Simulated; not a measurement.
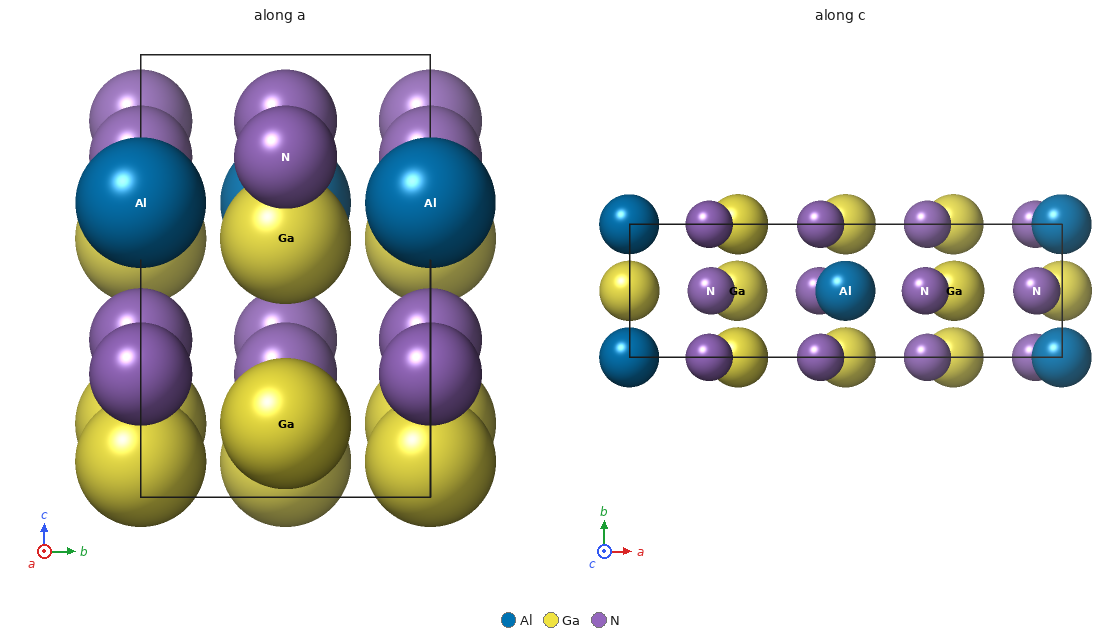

The image is a spheres-only drawing of a crystal, viewed along the a axis and along the c axis. The frame is the conventional unit cell; atoms at its boundary are shown with their periodic copies.

AlGa3N4, space group Cm (No. 8), a = 11.65 Å, b = 3.16 Å, c = 5.48 Å, α = 90.00°, β = 118.05°, γ = 90.00°.

The calculation used difference of finished runs, DFT, PBE, plane waves, PAW, with E_cut = 420 eV.

Metal or not?

Answer. A semiconductor at this level, with a gap of 2.44 eV.

Provenance: a structure type filled with these elements by a generator (whether the compound takes this form wasn't checked). Earlier steps of the study, as a rule a relaxation of our own, may have changed the cell and positions, so they can lie some per cent off the listed ones. An electronic-structure calculation with the program was run on it.
